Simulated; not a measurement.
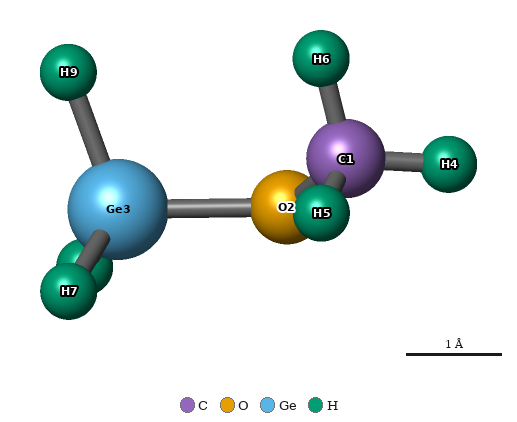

Fig. 1: The starting structure (ball-and-stick view, seen at a tilt; atoms are numbered from 1 in the order of the input). Sticks mark near contacts. Bond lengths as drawn: C–H 1.09 to 1.10 Å, C–O 1.41 Å, Ge–H 1.53 to 1.54 Å and Ge–O 1.78 Å.

**CH₆GeO: geometry relaxation**

CH₆GeO, SMILES C[O][GeH3], computed with wB97X-V/def2-SVP, RKS.

The geometry comes from this level: PBE0-D4/def2-TZVP. Figures and captions count atoms from 1; the log counts them from 0 in places.

### Input
```yaml
crystal:
  periodic: [false, false, false]
  atoms:
    - {symbol: C, position_ang: [-0.461600, 0.939500, -0.879600]}
    - {symbol: O, position_ang: [-0.657300, -0.383600, -0.447300]}
    - {symbol: Ge, position_ang: [0.409500, -1.004400, 0.834300]}
    - {symbol: H, position_ang: [-1.194400, 1.152600, -1.661500]}
    - {symbol: H, position_ang: [0.540900, 1.094500, -1.301500]}
    - {symbol: H, position_ang: [-0.607700, 1.666800, -0.069200]}
    - {symbol: H, position_ang: [1.870200, -0.939000, 0.345100]}
    - {symbol: H, position_ang: [-0.054100, -2.444000, 1.070300]}
    - {symbol: H, position_ang: [0.242900, -0.128600, 2.092200]}
basis:
  gaussian:
    orbitals: def2-SVP
hamiltonian:
  xc: {name: wB97X-V}
relax: {}
```

Command:
```bash
dft run input.yaml --threads 1 --pin off --max-ram 3480MiB --events-out events.jsonl --progress --plain --runs-dir runs
```

### Output
```
The last accepted step is kept in runs//last_step.txt (removed where the run ends without a failure and the disk answers)
Functional definition: wB97X-V
  name "wB97X-V"
  parameter omega = 0.3/bohr
  parameter cx = 0.167
  parameter cx1 = 0.603
  parameter cx2 = 1.194
  parameter css0 = 0.556
  parameter css1 = -0.257
  parameter cos0 = 1.219
  parameter cos1 = -1.850
  parameter b = 6.0
  parameter c = 0.01
  exchange = spin_sum(e_x_unif_sr(omega)*poly(b97_u_x, 1 - cx, cx1, cx2)) + cx*exact_x_sr(omega) + exact_x_lr(omega)
  correlation = spin_sum(e_c_pw_same_spin*poly(b97_u_same, css0, css1))
      + integral(e_c_pw_opposite_spin*poly(b97_u_opposite, cos0, cos1)) + vv10(b, c)
976 factors; integrals over basis functions are off by at most 3.2e-4 eV
284 factors; integrals over basis functions are off by at most 4.9e-7 eV
mean field evaluation 1: about -59681.4640 eV, gradient 3.9e1 eV
mean field evaluation 2: about -59680.9509 eV, gradient 4.4e1 eV
mean field evaluation 4: about -59684.2176 eV, gradient 1.4e0 eV
mean field evaluation 8: about -59684.2383 eV, gradient 2.0e-2 eV
mean field -59684.23827297 eV, -2193.3553011021 hartree, gradient 2.8e-5 eV, S^2 0.000000; 0 other end points of the search recorded, 0 dependent functions left out
the calculation of the forces begins
reference -59684.23827130 eV, -2193.3553010407 hartree; 26, 26 occupied and 64, 64 virtual orbitals, 976 factors
relax step   1: F+E_penalty+E_count = -59684.23827297 eV  Δ(F+E_penalty+E_count) = +0.000e0 eV  max|allowed force component| = 3.135e-1 eV/Å  Δτ_max = 0.0000 Å  (25 SCF iters, accepted)
these checks for a lower state are left out or cut short: starts, cluster_reference, orbital_swaps, neighbouring_geometries, increment
976 factors; integrals over basis functions are off by at most 3.2e-4 eV
284 factors; integrals over basis functions are off by at most 4.9e-7 eV
mean field evaluation 16: about -59684.2266 eV, gradient 9.3e-1 eV
mean field -59684.24502813 eV, -2193.3555493495 hartree, gradient 5.1e-5 eV, S^2 0.000000; 0 other end points of the search recorded, 0 dependent functions left out
the calculation of the forces begins
reference -59684.24502646 eV, -2193.3555492880 hartree; 26, 26 occupied and 64, 64 virtual orbitals, 976 factors
relax step   2: F+E_penalty+E_count = -59684.24502813 eV  Δ(F+E_penalty+E_count) = -6.755e-3 eV  max|allowed force component| = 1.450e-1 eV/Å  Δτ_max = 0.0156 Å  (28 SCF iters, accepted)
these checks for a lower state are left out or cut short: starts, cluster_reference, orbital_swaps, neighbouring_geometries, increment
976 factors; integrals over basis functions are off by at most 3.2e-4 eV
284 factors; integrals over basis functions are off by at most 4.9e-7 eV
mean field -59684.24577435 eV, -2193.3555767726 hartree, gradient 8.0e-6 eV, S^2 0.000000; 0 other end points of the search recorded, 0 dependent functions left out
the calculation of the forces begins
reference -59684.24577267 eV, -2193.3555767110 hartree; 26, 26 occupied and 64, 64 virtual orbitals, 976 factors
relax step   3: F+E_penalty+E_count = -59684.24577435 eV  Δ(F+E_penalty+E_count) = -7.462e-4 eV  max|allowed force component| = 5.389e-2 eV/Å  Δτ_max = 0.0075 Å  (26 SCF iters, accepted)
these checks for a lower state are left out or cut short: starts, cluster_reference, orbital_swaps, neighbouring_geometries, increment
976 factors; integrals over basis functions are off by at most 3.2e-4 eV
284 factors; integrals over basis functions are off by at most 4.9e-7 eV
mean field -59684.24591856 eV, -2193.3555820720 hartree, gradient 5.1e-5 eV, S^2 0.000000; 0 other end points of the search recorded, 0 dependent functions left out
the calculation of the forces begins
reference -59684.24591688 eV, -2193.3555820104 hartree; 26, 26 occupied and 64, 64 virtual orbitals, 976 factors
relax step   4: F+E_penalty+E_count = -59684.24591856 eV  Δ(F+E_penalty+E_count) = -1.442e-4 eV  max|allowed force component| = 3.060e-2 eV/Å  Δτ_max = 0.0087 Å  (28 SCF iters, accepted)
these checks for a lower state are left out or cut short: starts, cluster_reference, orbital_swaps, neighbouring_geometries, increment
976 factors; integrals over basis functions are off by at most 3.2e-4 eV
284 factors; integrals over basis functions are off by at most 5.0e-7 eV
mean field evaluation 32: about -59684.2294 eV, gradient 1.3e-1 eV
mean field -59684.24596723 eV, -2193.3555838608 hartree, gradient 5.1e-5 eV, S^2 0.000000; 0 other end points of the search recorded, 0 dependent functions left out
the calculation of the forces begins
reference -59684.24596555 eV, -2193.3555837991 hartree; 26, 26 occupied and 64, 64 virtual orbitals, 976 factors
relax step   5: F+E_penalty+E_count = -59684.24596723 eV  Δ(F+E_penalty+E_count) = -4.867e-5 eV  max|allowed force component| = 2.720e-3 eV/Å  Δτ_max = 0.0022 Å  (21 SCF iters, accepted)
```

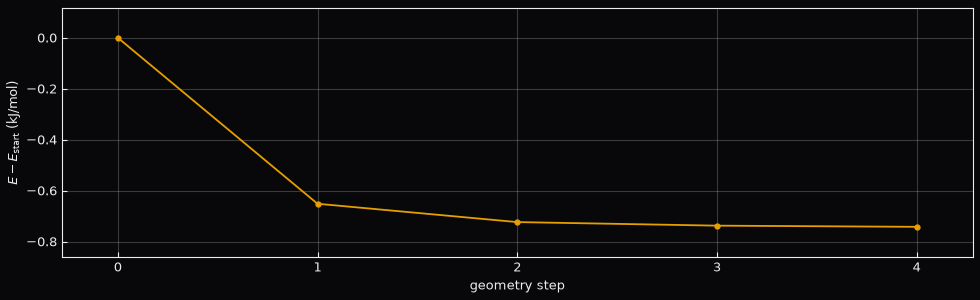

Fig. 2: Progress of the relaxation, step by step (the first geometry is step 0 here and step 1 in the log).

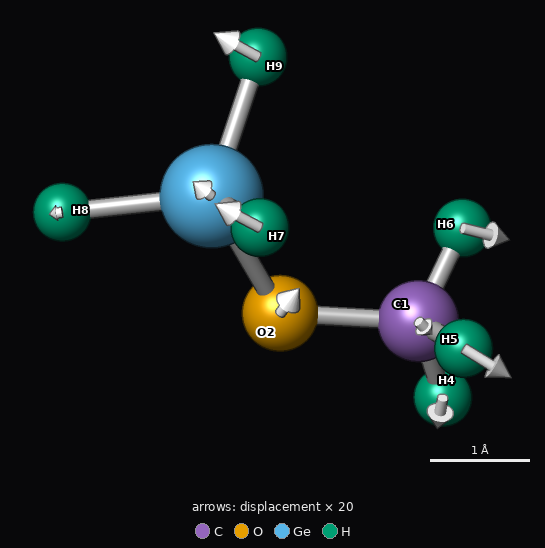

Fig. 3: The starting structure with the displacements as white arrows, magnified 20 times (ball-and-stick view, seen at a tilt). The two geometries are laid on each other by the best rigid fit. The largest moves after the best rigid fit, 0.030 Å, are those of H5, H6 and H7. Largest moves by element: H 0.030 Å, O 0.021 Å, Ge 0.014 Å, C 0.012 Å. Distances before and after: C1–H5 1.099 → 1.109 Å, C1–H4 1.093 → 1.103 Å. Over 4 geometry steps the energy falls by 0.74 kJ/mol. The largest force component goes from 0.31 to 0.0027 eV/Å. (Atoms are counted from 1 in the order of the input.)

```
976 factors; integrals over basis functions are off by at most 3.2e-4 eV
284 factors; integrals over basis functions are off by at most 5.0e-7 eV
mean field -59684.24596723 eV, -2193.3555838608 hartree, gradient 5.1e-5 eV, S^2 0.000000; 1 other end points of the search recorded, 0 dependent functions left out
the calculation of the forces begins
reference -59684.24596555 eV, -2193.3555837991 hartree; 26, 26 occupied and 64, 64 virtual orbitals, 976 factors
Total energy: -59684.24596555 eV, -2193.3555837991 hartree
Atom 0 at    -0.467361     0.946056    -0.887950 Å, force    -0.002720    -0.000757    -0.002173 eV/Å
Atom 1 at    -0.641672    -0.373902    -0.437650 Å, force     0.001543     0.001598     0.000687 eV/Å
Atom 2 at     0.415304    -1.013482     0.843871 Å, force    -0.000643     0.001582    -0.001344 eV/Å
Atom 3 at    -1.211637     1.149382    -1.675872 Å, force     0.000735    -0.000862     0.001099 eV/Å
Atom 4 at     0.539043     1.115378    -1.322287 Å, force     0.002036    -0.000953    -0.000638 eV/Å
Atom 5 at    -0.617837     1.691693    -0.080764 Å, force    -0.000620     0.000365     0.002220 eV/Å
Atom 6 at     1.878470    -0.960737     0.362557 Å, force    -0.000450    -0.000360     0.000158 eV/Å
Atom 7 at    -0.056670    -2.450666     1.071128 Å, force     0.000216    -0.000081     0.000244 eV/Å
Atom 8 at     0.250759    -0.149923     2.109767 Å, force    -0.000096    -0.000532    -0.000253 eV/Å
Dipole moment:     0.186524     0.137233     0.110060 e Å
```

### Trajectory as extended XYZ (Å, eV, eV/Å), 5 frames, from step=1 to step=5
```
9
Properties=species:S:1:pos:R:3:forces:R:3 step=1 energy=-59684.23827
C    -0.4616    0.9395   -0.8796   -0.1132  -0.3135   0.0427
O    -0.6573   -0.3836   -0.4473    0.0515  -0.0368   0.0637
Ge    0.4095   -1.0044    0.8343   -0.0091  -0.0885   0.0320
H    -1.1944    1.1526   -1.6615   -0.2138   0.1229  -0.2568
H     0.5409    1.0945   -1.3015    0.3106   0.0744  -0.1394
H    -0.6077    1.6668   -0.0692   -0.0415   0.2505   0.2383
H     1.8702   -0.9390    0.3451   -0.0101  -0.0083   0.0060
H    -0.0541   -2.4440    1.0703    0.0254   0.0123   0.0180
H     0.2429   -0.1286    2.0922    0.0003  -0.0129  -0.0044
9
Properties=species:S:1:pos:R:3:forces:R:3 step=2 energy=-59684.24503
C    -0.4648    0.9441   -0.8847   -0.0382  -0.1450   0.0323
O    -0.6516   -0.3797   -0.4440    0.0285   0.0326   0.0113
Ge    0.4099   -1.0121    0.8383    0.0070   0.0003   0.0061
H    -1.2032    1.1570   -1.6718   -0.0574   0.0242  -0.0648
H     0.5425    1.1056   -1.3123    0.0819   0.0228  -0.0382
H    -0.6125    1.6812   -0.0731   -0.0109   0.0691   0.0614
H     1.8711   -0.9503    0.3518    0.0009  -0.0051   0.0007
H    -0.0474   -2.4518    1.0802   -0.0103   0.0051  -0.0119
H     0.2444   -0.1402    2.0983   -0.0015  -0.0039   0.0031
9
Properties=species:S:1:pos:R:3:forces:R:3 step=3 energy=-59684.24577
C    -0.4662    0.9444   -0.8861   -0.0132  -0.0435   0.0078
O    -0.6473   -0.3782   -0.4407    0.0216   0.0539  -0.0049
Ge    0.4133   -1.0123    0.8414   -0.0075  -0.0054  -0.0044
H    -1.2080    1.1540   -1.6748    0.0049  -0.0026   0.0059
H     0.5424    1.1099   -1.3172   -0.0086   0.0016   0.0014
H    -0.6151    1.6867   -0.0752    0.0005  -0.0030  -0.0083
H     1.8748   -0.9556    0.3556    0.0002   0.0008   0.0051
H    -0.0516   -2.4506    1.0757   -0.0029  -0.0004  -0.0026
H     0.2461   -0.1445    2.1041    0.0049  -0.0015   0.0000
9
Properties=species:S:1:pos:R:3:forces:R:3 step=4 energy=-59684.24592
C    -0.4673    0.9454   -0.8875    0.0058   0.0306  -0.0088
O    -0.6419   -0.3738   -0.4379   -0.0130  -0.0215  -0.0021
Ge    0.4142   -1.0139    0.8430    0.0211   0.0018   0.0188
H    -1.2114    1.1489   -1.6755    0.0008   0.0030  -0.0006
H     0.5395    1.1149   -1.3216   -0.0048  -0.0026   0.0007
H    -0.6174    1.6912   -0.0801   -0.0012  -0.0043  -0.0031
H     1.8779   -0.9587    0.3632   -0.0028  -0.0070  -0.0043
H    -0.0573   -2.4514    1.0709    0.0011   0.0047  -0.0011
H     0.2521   -0.1489    2.1084   -0.0072  -0.0048   0.0004
9
Properties=species:S:1:pos:R:3:forces:R:3 step=5 energy=-59684.24597
C    -0.4674    0.9461   -0.8880   -0.0027  -0.0008  -0.0022
O    -0.6417   -0.3739   -0.4376    0.0015   0.0016   0.0007
Ge    0.4153   -1.0135    0.8439   -0.0006   0.0016  -0.0013
H    -1.2116    1.1494   -1.6759    0.0007  -0.0009   0.0011
H     0.5390    1.1154   -1.3223    0.0020  -0.0010  -0.0006
H    -0.6178    1.6917   -0.0808   -0.0006   0.0004   0.0022
H     1.8785   -0.9607    0.3626   -0.0004  -0.0004   0.0002
H    -0.0567   -2.4507    1.0711    0.0002  -0.0001   0.0002
H     0.2508   -0.1499    2.1098   -0.0001  -0.0005  -0.0003
```

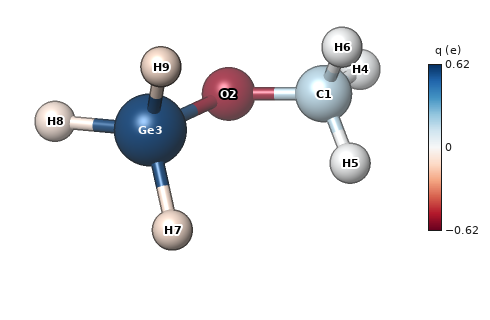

Fig. 4: Mulliken charges, as the colour of each atom (ball-and-stick view, seen at a tilt; atoms are numbered from 1 in the order of the input). By element: C +0.18, O −0.54, Ge +0.59 and H −0.10 to +0.03 e.

### Key numbers

```tsv
quantity	value
outcome	converged
total energy	−2193.355584 hartree
basis functions	90
largest force	0.004 eV/Å
SCF solution under orbital rotations	stable
dipole moment	1.23 D
hardware	1 thread of Arm Neoverse V1, 24 GiB of memory available, shared host
wall time	62 s
peak memory	0.26 GiB
```
